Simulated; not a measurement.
```xyz
6

B    -0.0741   -0.0793   -0.2898
Cl   -0.0367   -0.2713    1.4723
O     1.0083   -0.3353   -1.0394
H     1.7708   -0.6233   -0.5170
H    -1.0790    0.2836   -0.8133
H     0.1222    0.0736    4.9173
```

These are results of an electronic-structure code, UKS PBE0-D4/6-31G*, not measurements.

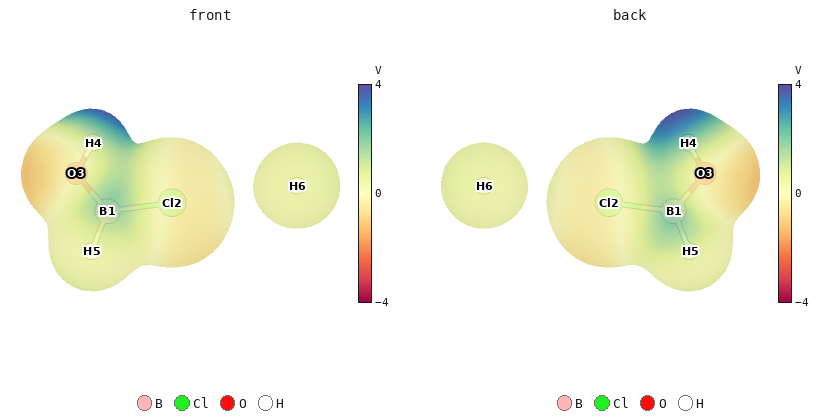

BClH₂O···H (doublet). The molecular electrostatic potential painted on the density surface at 0.004 e/bohr³, seen from the front and from behind; the colour scale runs from red (negative) to blue (positive).

> Where is the surface potential most negative and most positive?

The most negative region (about −1.1 V) lies over O3, the most positive (about +3.8 V) over H4. O3 is a likely acceptor of a hydrogen bond.

A run of the PBE0-D4/6-31G* relaxation behind this (6 atoms in its input) took 7.1 s (wall time) on 2 threads of Intel Xeon 6975P-C (Granite Rapids), with a peak memory of 0.17 GiB. The host was shared, so the time is rough. The program was a development build.
